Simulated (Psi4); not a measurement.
**BCl2F (dichlorofluoroborane): HF/STO-3G**

Aim: the vertical singlet–triplet gap of BCl2F (dichlorofluoroborane) at HF/STO-3G, from 2 runs. 

Program for the calculation: Psi4 1.11.

2 further runs of the same task are left out: 2 set aside as unsound or not needed.

**1. Starting point**

BCl2F: 4 atoms, total charge 0, spin state singlet. As SMILES, `FB(Cl)Cl`. The coordinates come from a PBE0-D4/def2-TZVP relaxation.

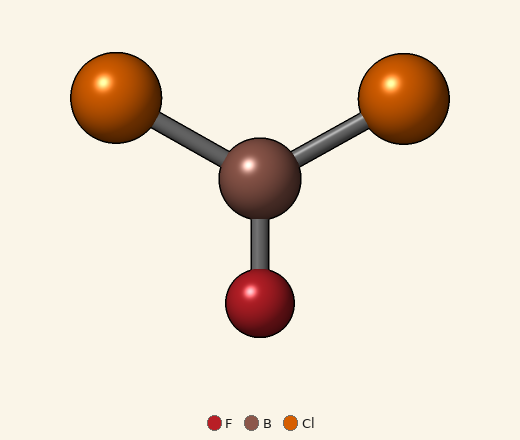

The structure, seen from a chosen angle (fluorine red, boron brown, chlorine orange).

**2. The energy at HF/STO-3G**

job.py reads:

```python
import psi4

psi4.set_memory(2200000000)
psi4.set_num_threads(1)
psi4.core.set_output_file('bcl2f.out', False)

mol = psi4.geometry("""
0 1
F      0.114370    -1.165320    -0.781190
B      0.007910    -0.080610    -0.054040
Cl    -1.549540     0.373780     0.571420
Cl     1.427260     0.872140     0.263810
symmetry c1
""")

psi4.set_options(dict(basis='STO-3G', puream=True, e_convergence=1e-09, d_convergence=1e-08, scf_type='pk'))

e_tot, wfn = psi4.energy("hf", return_wfn=True)
print(f'hf energy: {e_tot:.10f} Eh')
```

On the command line:

```console
$ python job.py
```

bcl2f.out:

```text
[...]
  Running in c1 symmetry.
[...]
  Nuclear repulsion =  181.669072785720459
[...]
  Multiplicity = 1
[...]
  Nalpha       = 24
  Nbeta        = 24
[...]
    Number of basis functions: 28
[...]
   @RHF iter   1: -1031.57838433271286   -1.13804e+00   1.45396e-02 ADIIS/DIIS
[...]
   @RHF iter  10: -1031.71387793191957   -2.27374e-12   4.90479e-09 DIIS
[...]
    Orbital Energies [Eh]
    ---------------------
    Doubly Occupied:
       1A   -103.737106     2A   -103.737104     3A    -26.060333
       4A    -10.418796     5A    -10.418760     6A     -7.862646
       7A     -7.862552     8A     -7.857689     9A     -7.857568
      10A     -7.857080    11A     -7.856959    12A     -7.622115
      13A     -1.594220    14A     -1.092994    15A     -1.046813
      16A     -0.702230    17A     -0.637472    18A     -0.606602
      19A     -0.591337    20A     -0.474660    21A     -0.459895
      22A     -0.444792    23A     -0.430006    24A     -0.419116
[...]
  @RHF Final Energy: -1031.71387793191957
   => Energetics <=
    Nuclear Repulsion Energy =            181.6690727857204593
    One-Electron Energy =               -1791.4682151707479534
    Two-Electron Energy =                 578.0852644531080387
    Total Energy =                      -1031.7138779319195692
[...]
 Multipole Moments:
 ------------------------------------------------------------------------------------
     Multipole            Electronic (a.u.)      Nuclear  (a.u.)        Total (a.u.)
 ------------------------------------------------------------------------------------
 L = 1.  Multiply by 2.5417464519 to convert [e a0] to [Debye]
 Dipole X            :          0.1179531           -0.0786930            0.0392602
 Dipole Y            :         -1.2018658            0.8018151           -0.4000506
 Dipole Z            :         -0.8057016            0.5375133           -0.2681882
 Magnitude           :                                                    0.4832254
[...]
```

The script printed:

```text
hf energy: -1031.7138779319 Eh
```

It took 1.9 s on 1 thread of Intel Xeon 6975P-C (Granite Rapids), shared host; peak memory 0.18 GiB.

**3. The triplet, same level**

bcl2f.xyz reads:

```xyz
4
BCl2F
F      0.114370    -1.165320    -0.781190
B      0.007910    -0.080610    -0.054040
Cl    -1.549540     0.373780     0.571420
Cl     1.427260     0.872140     0.263810
```

bcl2f.py reads:

```python
import psi4

psi4.set_memory(2200000000)
psi4.set_num_threads(1)
psi4.core.set_output_file('psi4.out', False)

with open('bcl2f.xyz') as f:
    atoms = ''.join(f.readlines()[2:])
geom = psi4.geometry('0 3\n' + atoms + 'symmetry c1\nno_reorient\nno_com')

psi4.set_options({
    'basis': 'STO-3G',
    'reference': 'uhf',
    'puream': True,
    'e_convergence': 1e-09,
    'd_convergence': 1e-08,
    'scf_type': 'pk',
    'maxiter': 100,
})

result, w = psi4.energy("hf", molecule=geom, return_wfn=True)
print('E =', round(result, 9))
```

On the command line:

```console
$ python bcl2f.py
```

psi4.out:

```text
[...]
  Running in c1 symmetry.
[...]
  Nuclear repulsion =  181.669072785720488
[...]
  Multiplicity = 3
[...]
  Nalpha       = 25
  Nbeta        = 23
[...]
    Number of basis functions: 28
[...]
   @UHF iter   1: -1031.35689823849111   -9.16550e-01   8.42874e-03 ADIIS/DIIS
[...]
   @UHF iter  18: -1031.40797966726245    2.27374e-13   1.93578e-09 DIIS
[...]
   @S^2 Observed:                2.012098283E+00
[...]
    Orbital Energies [Eh]
    ---------------------
    Alpha Occupied:
       1A   -103.825050     2A   -103.825048     3A    -25.890598
       4A    -10.498996     5A    -10.498957     6A     -7.950030
       7A     -7.949972     8A     -7.937841     9A     -7.937755
      10A     -7.935860    11A     -7.935743    12A     -7.420162
      13A     -1.464738    14A     -1.133597    15A     -1.093981
      16A     -0.668285    17A     -0.586413    18A     -0.578520
      19A     -0.577620    20A     -0.509130    21A     -0.492093
      22A     -0.482520    23A     -0.474948    24A     -0.423101
      25A     -0.134013
    Alpha Virtual:
[...]
  @UHF Final Energy: -1031.40797966726245
   => Energetics <=
    Nuclear Repulsion Energy =            181.6690727857204877
    One-Electron Energy =               -1791.0102782234703227
    Two-Electron Energy =                 577.9332257704874110
    Total Energy =                      -1031.4079796672622251
  UHF NO Occupations:
  HONO-2 :   23  A 1.9956462
  HONO-1 :   24  A 1.0000000
[...]
 Multipole Moments:
 ------------------------------------------------------------------------------------
     Multipole            Electronic (a.u.)      Nuclear  (a.u.)        Total (a.u.)
 ------------------------------------------------------------------------------------
 L = 1.  Multiply by 2.5417464519 to convert [e a0] to [Debye]
 Dipole X            :          1.8621486           -1.9083966           -0.0462480
 Dipole Y            :        -18.9735253           19.4447338            0.4712085
 Dipole Z            :        -12.7194383           13.0353308            0.3158925
 Magnitude           :                                                    0.5691787
[...]
```

On the terminal:

```text
E = -1031.407979667
```

It took 1.5 s on 1 thread of Intel Xeon 6975P-C (Granite Rapids), shared host; peak memory 0.18 GiB.

**4. Summary of results**

Level: HF/STO-3G.

| quantity | value |
| --- | --- |
| singlet: total energy | -1031.71388 Eh |
| singlet: dipole moment | 1.23 D |
| singlet: HOMO energy | -11.40 eV |
| singlet: LUMO energy | 5.83 eV |
| singlet: HOMO–LUMO gap | 17.23 eV |
| triplet: total energy | -1031.40798 Eh |
| triplet: dipole moment | 1.45 D |
| triplet: HOMO energy (highest over α and β) | -3.65 eV |
| triplet: LUMO energy (lowest over α and β) | -3.26 eV |
| triplet: ⟨S²⟩ | 2.012 |
| vertical energy of the triplet above the singlet | 8.324 eV |

At this shape the triplet lies 8.32 eV (803 kJ/mol) above the singlet. In a minimal basis such a difference can be off by several eV, whatever the method.
